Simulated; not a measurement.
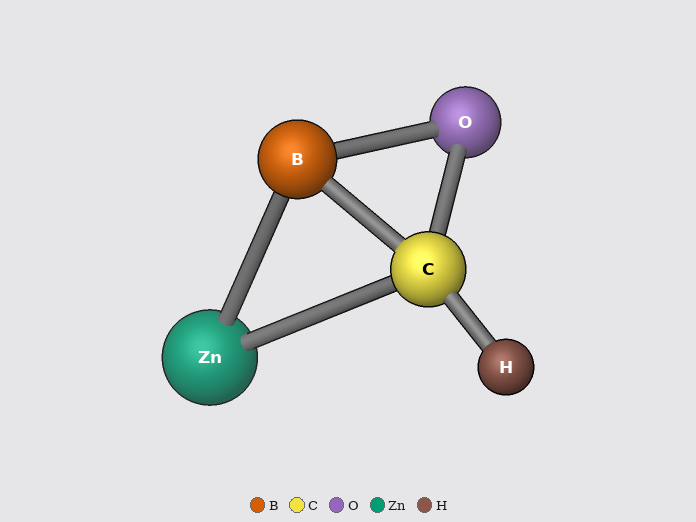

Starting geometry of the run.

Input:

```yaml
crystal:
  periodic: [false, false, false]
  atoms:
    - {symbol: B, position_ang: [-0.824980, -0.028357, 0.480296]}
    - {symbol: C, position_ang: [0.399615, 0.228805, 0.248560]}
    - {symbol: O, position_ang: [-0.522228, 1.061074, -0.366264]}
    - {symbol: Zn, position_ang: [-0.420931, -1.506544, -0.604888]}
    - {symbol: H, position_ang: [1.368525, 0.245021, 0.242295]}
basis:
  gaussian: {orbitals: def2-SVP}
hamiltonian: {xc: pbe, dispersion: d4}
relax: {f_tol: 0.03, max_steps: 250}
```

It was started with:

```sh
dft run in.yaml --threads 2 --pin off --events-out ev --progress --plain --max-ram 4352MiB
```

Output (its end):

```
mean field -52170.68176382 eV, -1917.2371922622 hartree, gradient 8.9e-6 eV, S^2 0.000000; 2 other end points of the search recorded, 0 dependent functions left out
the calculation of the forces begins
reference -52170.68179990 eV, -1917.2371935882 hartree; 25, 25 occupied and 53, 53 virtual orbitals, 871 factors
Total energy: -52170.78182484 eV, -1917.2408694369 hartree
Atom 0 at    -0.887223    -0.184774     0.380505 Å, force     0.005473     0.005052    -0.007761 eV/Å
Atom 1 at     0.498709     0.366011     0.272488 Å, force    -0.006746     0.015169    -0.011279 eV/Å
Atom 2 at    -0.390031     1.166157    -0.291558 Å, force     0.013839    -0.019690     0.016057 eV/Å
Atom 3 at    -0.794781    -1.960521    -0.701694 Å, force    -0.000788     0.001244     0.002929 eV/Å
Atom 4 at     1.573327     0.613126     0.340258 Å, force    -0.011778    -0.001775     0.000054 eV/Å
Dipole moment:     0.377178    -0.304015    -0.157847 e Å
```

Cost: the run behind this (5 atoms in its input) took 29 s on 2 threads of Arm Neoverse V1. The host was shared, so the time is rough. The program was a development build.
